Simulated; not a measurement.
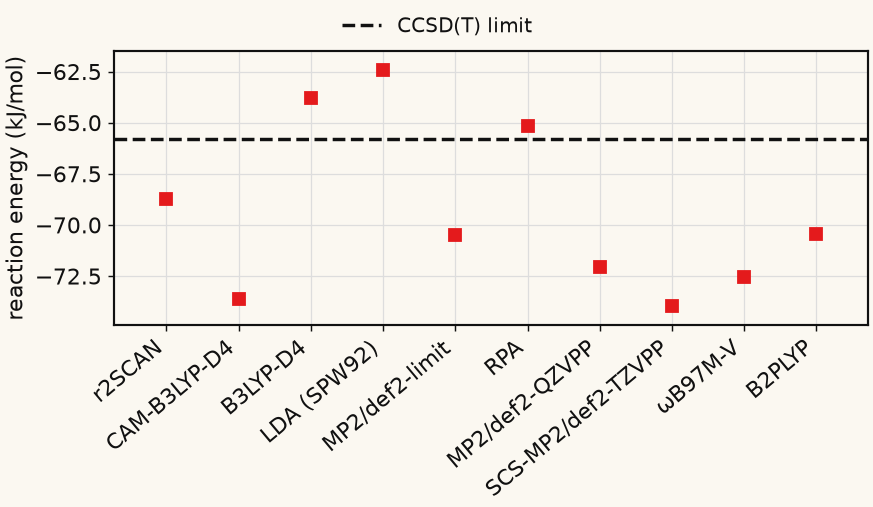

Electronic reaction energy of CH₇GaO₂Si (CO[SiH](O)[GaH2]) + NH₃ (N) → CH₇NO₂Si (CO[SiH](N)O) + GaH₃ ([GaH3]) (SMILES in brackets) at several levels (functionals in def2-TZVPP unless a basis is named), isolated molecules at PBE0-D4 triple-zeta geometries, minima by their frequencies, no zero-point or thermal terms. The line is frozen-core CCSD(T) at the basis limit (MP2 extrapolated from triple and quadruple zeta, plus CCSD(T) less MP2 in a smaller set). RPA and B2PLYP hold a correlation term that converges slowly with the basis, so part of the distance to the limit is basis error. No dispersion term is added to r2SCAN and B2PLYP. The distance of MP2/def2-QZVPP and SCS-MP2/def2-TZVPP to the limit includes basis error.

> Which level comes closest to the line (CCSD(T) limit), and which misses most?

Closest RPA (−65.2 kJ/mol), against −65.8 kJ/mol; farthest SCS-MP2/def2-TZVPP (−73.9 kJ/mol).

> What do zero-point energy and temperature add?

Zero-point change −7.5 kJ/mol; at 298.15 K and 1 bar the CCSD(T) limit plus thermal terms gives an enthalpy of reaction of −75.9 and a free energy of −71.8 kJ/mol (harmonic PBE0-D4 modes, ideal gas).

Note: no scalar relativity up to krypton; outer-core shells are correlated without core-valence functions, which makes the correlated values less sure; one conformer of each flexible molecule.
